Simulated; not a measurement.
**Simulated STM of Ag(221)**

What would an STM show on Ag(221) at several biases?

Main program and level: unnamed code; plane-wave DFT, PBEsol, built-in PAW, in the first sound run; inputs show where later runs differ.

## Step 1: The starting structure

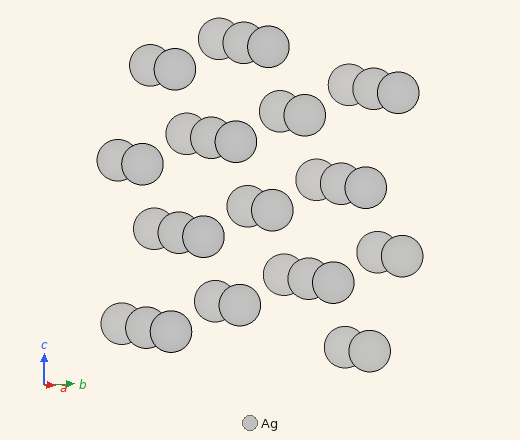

The cell as given, from the side, with the c axis up (silver light grey). 2×1×1 cells are drawn. Some periodic images of atoms are drawn too.

The cell holds 14 atoms: 14 Ag. Cell: a = 2.892 Å, b = 8.676 Å, c = 25.862 Å, α = 90.0°, β = 90.0°, γ = 90.0°. Vacuum lies along c.

## Step 2: Relaxation

The structure is relaxed first, because levels and dipoles at a surface follow the positions of the outer atoms.

File input.yaml:

```yaml
crystal:
  lattice:
    - [2.89206674, 0.0, 0.0]
    - [0.0, 8.67620021, 0.0]
    - [0.0, 0.0, 25.8616666667]
  atoms:
    - { symbol: Ag, position: [0.5, 0.83333333, 0.3286717793] }
    - { symbol: Ag, position: [0.0, 0.11111111, 0.3550299671] }
    - { symbol: Ag, position: [0.5, 0.38888889, 0.3813881549] }
    - { symbol: Ag, position: [0.0, 0.66666667, 0.4077463427] }
    - { symbol: Ag, position: [0.5, 0.94444444, 0.4341045305] }
    - { symbol: Ag, position: [0.0, 0.22222222, 0.4604627183] }
    - { symbol: Ag, position: [0.5, 0.5, 0.4868209061] }
    - { symbol: Ag, position: [0.0, 0.77777778, 0.5131790939] }
    - { symbol: Ag, position: [0.5, 0.05555556, 0.5395372817] }
    - { symbol: Ag, position: [0.0, 0.33333333, 0.5658954695] }
    - { symbol: Ag, position: [0.5, 0.61111111, 0.5922536573] }
    - { symbol: Ag, position: [0.0, 0.88888889, 0.6186118451] }
    - { symbol: Ag, position: [0.5, 0.16666667, 0.6449700329] }
    - { symbol: Ag, position: [0.0, 0.44444444, 0.6713282207] }
kpoints:
  mp_grid: { grid: [10, 4, 1] }
hamiltonian:
  xc: pbesol
scf:
  occupations: { method: fermi_dirac, width: 0.1 }
  convergence: { dr2_threshold: 1.0e-08 }
efield:
  axis: 3
  dipole_correction: true
  ramp_position: 0.97
  ramp_width: 0.06
relax:
  f_tol: 0.015
  max_steps: 90
  constraints: [{ sites: [0, 1, 2, 3] }]
output:
  write_potential: true
  write_density: true
  volumetric_format: npy
```

Launch:

```
dft run input.yaml --threads 8 --pin off --max-ram 12288MiB --backend cpu --events-out ev --progress --plain --runs-dir out
```

Numbers of over 12 decimals in the logs are rounded to 6 here.

What it wrote:

```text
Engine: dft, aarch64-unknown-linux-gnu
Pseudopotentials: kind: paw
Pseudopotential: Ag, paw, valence charge 19, recommended cutoff 420 eV (normal), Ag.paw
Functional definition: PBEsol
  exchange = pbesol_x
  correlation = pbesol_c
Crystal: 14 atoms, lattice volume = 648.925 Å³
Basis set: ecut = 420 eV, 12699 PW (Γ), exchange–correlation on 40×120×360 points (8 copies of the dense FFT grid, shifted against one another)
Bands: 160, of which v1, the nominal top of the filled ones, is band 133 counted from 1 (132 counted from 0)
Symmetry: 2 space group operations
k-points: 18 of 40 (time reversal used)
Non-local potential: Ag, projectors of the file, l = 0: 3, l = 1: 2, l = 2: 2, l = 3: 1
PAW form: soft (Blöchl's): semilocal exchange-correlation on the pseudo side does not see the compensation charge
PAW frozen core: Ag, regenerated for the run's functional, and the local potential with it (the file was generated under x = pbe(κ = 0.804, μ = 0.219515), c = pbe(β = 0.066725))
PAW one-centre angular grid: Ag, 590 points (default); XC on 64 Gauss nodes
Initial density: superposition of atomic densities (neutral atoms: chi_scale 0, normalization atom), corrected by the library's trained network
Initial wavefunctions: pseudopotential atomic-orbital guess
Functional: x = pbesol(κ = 0.804, μ = 0.123457), c = pbesol(β = 0.046)
SCF iter   1: F=—  HF=-105307.824692 eV  |F-HF|=—  |Δ(HF+E_count)|=         —  Δρ=5.35e-3  dr2=1.96e-1  ethr=1.77e-3  p=-0.000 e·Å  D=-7.75e-10 V/Å  ΔV_dip=0.00 eV  dr2_dipole=2.89e-10  V_vac-E_F(+/−)=4.37/4.37 eV  ⟨swp⟩=6.8  Hψ=11405  notcnv=0  defer=200
efield: sawtooth ramp at fractional position 0.9700 (set: `efield.ramp_position`, or a place that a band, a saddle search or an elastic batch's reference lends), width 0.0600; the density the first Hamiltonian is built on has a dipole p = -0.000 e·Å; the dipole correction subtracts the counter field D = -7.75e-10 V/Å, which shifts the + side's vacuum level by +0.00 eV against the − side's; the planar-averaged density in the ramp window peaks in size at 1.3e-6 e/Å³
preconditioner: auto → LDOS  [metal: Δε(μ)=0.083 eV  Ē_g=8.967 eV  σ=0.100 eV  W_gap=0.20  n_scr=134 (ndim 8)  ℏωp=18.1 eV  f_vac=0.585  D(μ)=4.46/eV (n_scr^D=22)  β→1.0]
SCF iter   2: F=—  HF=-105307.891920 eV  |F-HF|=—  |Δ(HF+E_count)|=   6.72e-2  Δρ=8.31e-3  dr2=3.59e-1  ethr=7.38e-5  p=0.000 e·Å  D=3.26e-6 V/Å  ΔV_dip=-0.00 eV  dr2_dipole=1.58e-7  V_vac-E_F(+/−)=4.41/4.41 eV  ⟨swp⟩=2.5  Hψ=5979  notcnv=0  defer=253
SCF iter   3: F=—  HF=-105307.785921 eV  |F-HF|=—  |Δ(HF+E_count)|=   1.06e-1  Δρ=7.63e-4  dr2=3.11e-3  ethr=7.38e-5  p=0.000 e·Å  D=1.25e-6 V/Å  ΔV_dip=-0.00 eV  dr2_dipole=8.52e-9  V_vac-E_F(+/−)=4.38/4.38 eV  ⟨swp⟩=2.1  Hψ=5112  notcnv=0  defer=253
SCF iter   4: F=—  HF=-105307.784676 eV  |F-HF|=—  |Δ(HF+E_count)|=   1.25e-3  Δρ=9.42e-5  dr2=9.16e-5  ethr=1.17e-6  p=-0.000 e·Å  D=-1.49e-6 V/Å  ΔV_dip=0.00 eV  dr2_dipole=5.68e-12  V_vac-E_F(+/−)=4.38/4.38 eV  ⟨swp⟩=3.9  Hψ=6927  notcnv=0  defer=252
SCF iter   5: F=—  HF=-105307.784750 eV  |F-HF|=—  |Δ(HF+E_count)|=   7.44e-5  Δρ=4.23e-5  dr2=1.14e-5  ethr=3.44e-8  p=0.000 e·Å  D=1.76e-6 V/Å  ΔV_dip=-0.00 eV  dr2_dipole=8.94e-11  V_vac-E_F(+/−)=4.38/4.38 eV  ⟨swp⟩=2.1  Hψ=4214  notcnv=0  defer=252
SCF iter   6: F=—  HF=-105307.784318 eV  |F-HF|=—  |Δ(HF+E_count)|=   4.32e-4  Δρ=1.23e-5  dr2=1.06e-6  ethr=4.28e-9  p=-0.000 e·Å  D=-6.10e-7 V/Å  ΔV_dip=0.00 eV  dr2_dipole=1.99e-11  V_vac-E_F(+/−)=4.38/4.38 eV  ⟨swp⟩=2.1  Hψ=4532  notcnv=0  defer=248
SCF iter   7: F=—  HF=-105307.784318 eV  |F-HF|=—  |Δ(HF+E_count)|=   1.28e-8  Δρ=3.40e-6  dr2=9.26e-8  ethr=4.00e-10  p=0.000 e·Å  D=5.05e-7 V/Å  ΔV_dip=-0.00 eV  dr2_dipole=5.32e-13  V_vac-E_F(+/−)=4.38/4.38 eV  ⟨swp⟩=2.7  Hψ=4545  notcnv=0  defer=248
SCF iter   8: F=—  HF=-105307.784318 eV  |F-HF|=—  |Δ(HF+E_count)|=   7.24e-8  Δρ=1.05e-6  dr2=1.25e-8  ethr=3.76e-12  p=0.000 e·Å  D=1.44e-8 V/Å  ΔV_dip=-0.00 eV  dr2_dipole=5.71e-14  V_vac-E_F(+/−)=4.38/4.38 eV  ⟨swp⟩=9.1  Hψ=18259  notcnv=0
SCF iter   9: F=-105307.784318 eV  HF=-105307.784318 eV  |F-HF|=3.25e-9  |Δ(HF+E_count)|=   1.86e-8  Δρ=4.54e-7  dr2=1.69e-9  ethr=3.76e-12  p=0.000 e·Å  D=1.19e-7 V/Å  ΔV_dip=-0.00 eV  dr2_dipole=3.98e-16  V_vac-E_F(+/−)=4.38/4.38 eV  ⟨swp⟩=8.1  Hψ=16303  notcnv=0
SCF 1 converged in 9 iterations: F = -105307.784318 eV  dr2 = 1.69e-9
  greatest PAW one-centre occupation: 1.001 electrons in one spin orbital (limit 2), on the Ag atom at site 3 (counted from 0), in its partial waves of l = 0
relax step   1: F+E_penalty+E_count = -105307.78431822 eV  Δ(F+E_penalty+E_count) = +0.000e0 eV  max|allowed force component| = 5.035e-1 eV/Å  Δτ_max = 0.0000 Å  (9 SCF iters, accepted)
Initial density: handed on by an earlier stage of this run
Initial wavefunctions: those handed on with the density
iter 1 solved again at ethr=3.40e-5 eV; its pass at ethr=3.10e-3 eV (dr2=9.03e-2 eV) is discarded
SCF iter   1: F=—  HF=-105307.895061 eV  |F-HF|=—  |Δ(HF+E_count)|=         —  Δρ=3.23e-3  dr2=7.29e-2  ethr=3.40e-5  p=0.000 e·Å  D=8.71e-8 V/Å  ΔV_dip=-0.00 eV  dr2_dipole=6.85e-4  V_vac-E_F(+/−)=4.36/4.36 eV  ⟨swp⟩=2.0  Hψ=10924  notcnv=0  defer=253
efield: sawtooth ramp at fractional position 0.9700 (set: `efield.ramp_position`, or a place that a band, a saddle search or an elastic batch's reference lends), width 0.0600; the density the first Hamiltonian is built on has a dipole p = 0.000 e·Å; the dipole correction subtracts the counter field D = 8.71e-8 V/Å, which shifts the + side's vacuum level by -0.00 eV against the − side's; the planar-averaged density in the ramp window peaks in size at 4.2e-7 e/Å³
preconditioner: auto → LDOS  [metal: Δε(μ)=0.046 eV  Ē_g=9.069 eV  σ=0.100 eV  W_gap=0.11  n_scr=134 (ndim 8)  ℏωp=18.1 eV  f_vac=0.590  D(μ)=4.22/eV (n_scr^D=22)  β→1.0]
SCF iter   2: F=—  HF=-105307.897056 eV  |F-HF|=—  |Δ(HF+E_count)|=   1.99e-3  Δρ=3.57e-3  dr2=9.50e-2  ethr=2.74e-5  p=-0.012 e·Å  D=-3.43e-3 V/Å  ΔV_dip=0.09 eV  dr2_dipole=5.21e-3  V_vac-E_F(+/−)=4.45/4.37 eV  ⟨swp⟩=2.2  Hψ=5114  notcnv=0  defer=253
SCF iter   3: F=—  HF=-105307.871717 eV  |F-HF|=—  |Δ(HF+E_count)|=   2.53e-2  Δρ=6.05e-4  dr2=3.12e-3  ethr=2.74e-5  p=-0.002 e·Å  D=-4.32e-4 V/Å  ΔV_dip=0.01 eV  dr2_dipole=3.75e-4  V_vac-E_F(+/−)=4.38/4.36 eV  ⟨swp⟩=2.0  Hψ=4917  notcnv=0  defer=253
[...]
SCF 3 converged in 9 iterations: F = -105307.888371 eV  dr2 = 3.02e-9
relax step   3: F+E_penalty+E_count = -105307.88837055 eV  Δ(F+E_penalty+E_count) = -1.747e-2 eV  max|allowed force component| = 3.060e-2 eV/Å  Δτ_max = 0.1063 Å  (9 SCF iters, accepted)
SCF iter   1: F=—  HF=-105307.889811 eV  |F-HF|=—  |Δ(HF+E_count)|=         —  Δρ=5.01e-4  dr2=1.57e-3  ethr=6.10e-6  p=-0.005 e·Å  D=-1.48e-3 V/Å  ΔV_dip=0.04 eV  dr2_dipole=2.05e-5  V_vac-E_F(+/−)=4.38/4.35 eV  ⟨swp⟩=3.0  Hψ=5530  notcnv=0  defer=270
efield: sawtooth ramp at fractional position 0.9700 (set: `efield.ramp_position`, or a place that a band, a saddle search or an elastic batch's reference lends), width 0.0600; the density the first Hamiltonian is built on has a dipole p = -0.005 e·Å; the dipole correction subtracts the counter field D = -1.48e-3 V/Å, which shifts the + side's vacuum level by +0.04 eV against the − side's; the planar-averaged density in the ramp window peaks in size at 5.6e-7 e/Å³
preconditioner: auto → LDOS  [metal: Δε(μ)=0.004 eV  Ē_g=9.127 eV  σ=0.100 eV  W_gap=0.01  n_scr=134 (ndim 8)  ℏωp=18.1 eV  f_vac=0.594  D(μ)=4.11/eV (n_scr^D=22)  β→1.0]
SCF iter   2: F=—  HF=-105307.889528 eV  |F-HF|=—  |Δ(HF+E_count)|=   2.83e-4  Δρ=4.13e-4  dr2=2.02e-3  ethr=5.90e-7  p=-0.004 e·Å  D=-1.16e-3 V/Å  ΔV_dip=0.03 eV  dr2_dipole=4.28e-4  V_vac-E_F(+/−)=4.38/4.35 eV  ⟨swp⟩=2.9  Hψ=6027  notcnv=0  defer=270
SCF iter   3: F=—  HF=-105307.889151 eV  |F-HF|=—  |Δ(HF+E_count)|=   3.77e-4  Δρ=8.49e-5  dr2=6.30e-5  ethr=5.90e-7  p=-0.005 e·Å  D=-1.50e-3 V/Å  ΔV_dip=0.04 eV  dr2_dipole=1.07e-5  V_vac-E_F(+/−)=4.38/4.35 eV  ⟨swp⟩=2.1  Hψ=4146  notcnv=0  defer=270
SCF iter   4: F=—  HF=-105307.889225 eV  |F-HF|=—  |Δ(HF+E_count)|=   7.41e-5  Δρ=9.69e-5  dr2=5.32e-5  ethr=2.37e-8  p=-0.005 e·Å  D=-1.47e-3 V/Å  ΔV_dip=0.04 eV  dr2_dipole=5.40e-8  V_vac-E_F(+/−)=4.38/4.34 eV  ⟨swp⟩=2.8  Hψ=5725  notcnv=0  defer=270
SCF iter   5: F=—  HF=-105307.889192 eV  |F-HF|=—  |Δ(HF+E_count)|=   3.25e-5  Δρ=3.67e-5  dr2=8.19e-6  ethr=2.00e-8  p=-0.005 e·Å  D=-1.49e-3 V/Å  ΔV_dip=0.04 eV  dr2_dipole=1.03e-8  V_vac-E_F(+/−)=4.38/4.34 eV  ⟨swp⟩=2.0  Hψ=4734  notcnv=0  defer=270
SCF iter   6: F=—  HF=-105307.888788 eV  |F-HF|=—  |Δ(HF+E_count)|=   4.04e-4  Δρ=9.11e-6  dr2=4.63e-7  ethr=3.08e-9  p=-0.005 e·Å  D=-1.50e-3 V/Å  ΔV_dip=0.04 eV  dr2_dipole=2.52e-9  V_vac-E_F(+/−)=4.38/4.34 eV  ⟨swp⟩=2.0  Hψ=4869  notcnv=0  defer=270
SCF iter   7: F=—  HF=-105307.888788 eV  |F-HF|=—  |Δ(HF+E_count)|=   1.21e-7  Δρ=1.63e-6  dr2=1.61e-8  ethr=1.74e-10  p=-0.005 e·Å  D=-1.50e-3 V/Å  ΔV_dip=0.04 eV  dr2_dipole=6.44e-12  V_vac-E_F(+/−)=4.38/4.34 eV  ⟨swp⟩=2.0  Hψ=4955  notcnv=0  defer=270
SCF iter   8: F=-105307.888788 eV  HF=-105307.888788 eV  |F-HF|=4.37e-11  |Δ(HF+E_count)|=  9.02e-10  Δρ=3.96e-7  dr2=1.01e-9  ethr=3.76e-12  p=-0.005 e·Å  D=-1.50e-3 V/Å  ΔV_dip=0.04 eV  dr2_dipole=9.30e-12  V_vac-E_F(+/−)=4.38/4.34 eV  ⟨swp⟩=8.6  Hψ=16927  notcnv=0
SCF 4 converged in 8 iterations: F = -105307.888788 eV  dr2 = 1.01e-9
relax step   4: F+E_penalty+E_count = -105307.88878826 eV  Δ(F+E_penalty+E_count) = -4.177e-4 eV  max|allowed force component| = 1.400e-2 eV/Å  Δτ_max = 0.0166 Å  (8 SCF iters, accepted)
NSCF: frozen V_eff on 18 k-points
the band table was solved once a step of the walk had ended and its energy, with any forces and stress, was formed, with the checks that follow a solve (13891 applications of the Hamiltonian). They found nothing against the state; the energy, forces and stress were not computed again (output.eigenvalues in the input reference)
WARN: The output density's exchange-correlation potential varies sharply where the density is thin. Do not read a vacuum level from v_tot or v_xc, or from such a field of the output density. On a cell that repeats whose density bears no net charge and no dipole along the vacuum's axis use v_es (v_loc + v_h of the components); under efield.dipole_correction with no amplitude use v_es + v_field, which holds any externa [...]
SCF converged after 8 iterations
Free energy (F): -105307.888788 eV
Harris-Foulkes:  -105307.888788 eV  (|F-HF|=4.37e-11)
Internal energy: -105307.752901 eV  (E = F + TS)
E sigma→0 (E₀):  -105307.820845 eV
Entropy (-TS):   -0.135887 eV (-9.706 meV/atom)
Fermi energy:    3.581475 eV
Dipole field:    D = -0.001500 V/Å  (p = -0.005381 e·Å, saw-weighted, corrected)
Work function:   Φ+ = 4.3833 eV   Φ− = 4.3445 eV
Levels:          The Fermi level and band energies are counted from a zero that moves with the ramp; work functions are not
--- Per-component energies (eV) ---
  E_band       = -6906.417363
  E_kinetic    = 7381.477394
  E_local      = -481823.772686  (includes V_loc(G=0)·N_el)
  E_nonlocal   = 1159.220321
  E_hartree    = 237706.922241
  E_xc         = -2565.292462
  E_vxc        = -3272.524004  (∫ρ·V_xc dr)
  E_paw        = -53688.113635  (= ΣΔE_a)
  E_vpaw       = -5764.635077  (= ΣTr[D̂ρ^β])
  E_aug_tail   = 0.004162  (compensation charges beyond the density's cutoff)
  E_efield     = 0.000004  (sawtooth field / dipole correction)
  E_vefield    = -0.032442  (∫n·V_field dr)
  E_ewald      = 186517.283412
  E_core_change = 4.518347  (= ΣΔE_core)
  E_smearing   = -0.135887  (= −TS)
  E_closure    = -0.000000  (closes the sum)
  Σ components = -105307.888788   (vs F -105307.888788, Δ=0.00e0)
--- Forces (eV/Å), atoms counted from 1 ---
  atom   1  Ag     0.00000000     0.11991877     0.42931742
  atom   2  Ag     0.00000000    -0.02614636     0.00349963
  atom   3  Ag    -0.00000000     0.00228828    -0.03937377
  atom   4  Ag    -0.00000000    -0.09855834    -0.36971590
  atom   5  Ag    -0.00000000     0.00186655     0.01399013
  atom   6  Ag    -0.00000000     0.00260547    -0.00334412
  atom   7  Ag    -0.00000000     0.00277908    -0.00738502
  atom   8  Ag    -0.00000000    -0.00724615    -0.01400361
  atom   9  Ag     0.00000000    -0.00349790    -0.00554399
  atom  10  Ag     0.00000000     0.00573961    -0.00903851
  atom  11  Ag     0.00000000     0.00598600    -0.00144109
  atom  12  Ag     0.00000000    -0.00294522    -0.00308048
  atom  13  Ag     0.00000000    -0.00579786     0.00658857
  atom  14  Ag    -0.00000000     0.00300089    -0.00045524
  max |Σ_I F_I| component: 1.40e-5 eV/Å
--- Band table (eV; the first three rows and the last of 18) ---
  k-point 0: bands = [... 129 lower, 0.8263, 0.9082, 0.9122, 1.1354, 1.9395, 2.7043, 3.1838, 3.9458, ... 23 higher]
  k-point 1: bands = [... 129 lower, 0.8269, 0.8631, 1.1539, 1.6382, 1.9881, 2.6605, 3.5801, 3.8628, ... 23 higher]
  k-point 2: bands = [... 129 lower, 0.8195, 0.8281, 1.3256, 2.5444, 2.6697, 2.9396, 3.0009, 3.1476, ... 23 higher]
  k-point 17: bands = [... 129 lower, 3.4176, 4.2237, 4.2274, 4.2763, 4.2878, 5.1558, 5.1907, 5.8273, ... 23 higher]
--- Relaxed structure (4 steps of the walk, 4 accepted, 0 SCFs on fresh bases) ---
  F+E_penalty+E_count = -105307.88878826 eV   max|allowed force component| = 1.400e-2 eV/Å
  atoms:
    - { symbol: Ag, position: [0.5, 0.83333333, 0.3286717793] }
    - { symbol: Ag, position: [0.0, 0.11111111, 0.355030] }
    - { symbol: Ag, position: [0.5, 0.388889, 0.381388] }
    - { symbol: Ag, position: [0.0, 0.666667, 0.4077463427] }
    - { symbol: Ag, position: [0.5, 0.942908, 0.432288] }
    - { symbol: Ag, position: [-2.379632980827696e-18, 0.222337, 0.458066] }
    - { symbol: Ag, position: [0.5, 0.502788, 0.484702] }
    - { symbol: Ag, position: [-2.1475133326399815e-18, 0.778310, 0.511016] }
    - { symbol: Ag, position: [0.5, 0.056434, 0.534881] }
    - { symbol: Ag, position: [-5.9000275512123545e-18, 0.335705, 0.559953] }
    - { symbol: Ag, position: [0.5, 0.618332, 0.590226] }
    - { symbol: Ag, position: [-4.902531221337952e-18, 0.892847, 0.613674] }
    - { symbol: Ag, position: [0.5, 0.164836, 0.637734] }
    - { symbol: Ag, position: [-1.0640827232372719e-17, 0.435920, 0.660610] }
```

Run time: 3.7 min. Hardware: 8 threads of Arm Neoverse N1, shared host; peak memory 4.2 GiB; 29 min of CPU time.

Relaxation path:

| step | energy less that of the first step (eV) | largest force component (eV/Å) |
| --- | --- | --- |
| 1 | 0.0000 | 0.5035 |
| 2 | -0.0866 | 0.1113 |
| 3 | -0.1041 | 0.0306 |
| 4 | -0.1045 | 0.0140 |

Forces are held to the 2 operations that the run works with; a distortion that breaks them can't arise in this run.

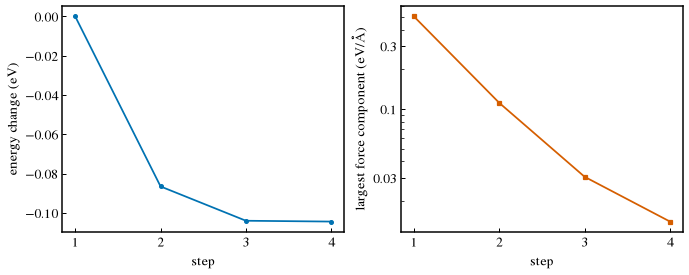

Energy and largest force along the relaxation.

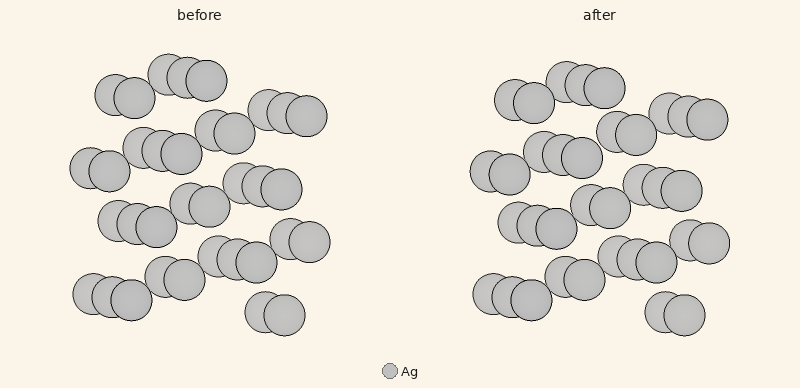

Before and after, at one scale.

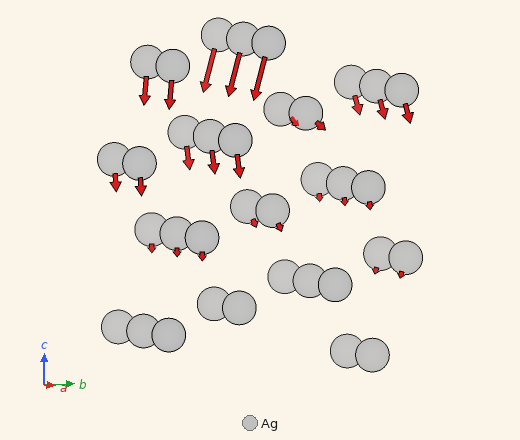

Displacements in the relaxation, exaggerated; the longest in the cell stands for 0.29 Å. 2×1×1 cells are drawn. Some periodic images of atoms are drawn too.

The atoms that moved most (Å):

| atom | dx | dy | dz | length |
| --- | --- | --- | --- | --- |
| Ag14 | 0.000 | -0.074 | -0.277 | 0.287 |
| Ag13 | 0.000 | -0.016 | -0.187 | 0.188 |
| Ag10 | 0.000 | 0.021 | -0.154 | 0.155 |
| Ag12 | 0.000 | 0.034 | -0.128 | 0.132 |
| Ag9 | 0.000 | 0.008 | -0.120 | 0.121 |
| Ag11 | 0.000 | 0.063 | -0.052 | 0.082 |
| Ag6 | 0.000 | 0.001 | -0.062 | 0.062 |
| Ag7 | 0.000 | 0.024 | -0.055 | 0.060 |

Numbers from this step:

```
energy at zero smearing        : -105307.8208 eV
work function, upper face      : 4.383 eV
work function, lower face      : 4.344 eV
dipole along the normal        : -0.005381 e·Å
step between the vacuum levels : 0.03879 eV
```

The relaxation took 4 steps and lowered the energy by 0.10 eV; the largest force on the free atoms ends at 0.014 eV/Å.

The work function of the upper face is 4.38 eV.

[end of part 1 of 3]

[Logs are printed without paths, hosts, clocks, repeated set-up lines and the standing remarks that a program may print on its own settings, such as how far it seeks lower states.]

[Hosts, paths, dates, database ids (printed as entryN), source tags and the programs' standing remarks are cut or masked in the printed files.]
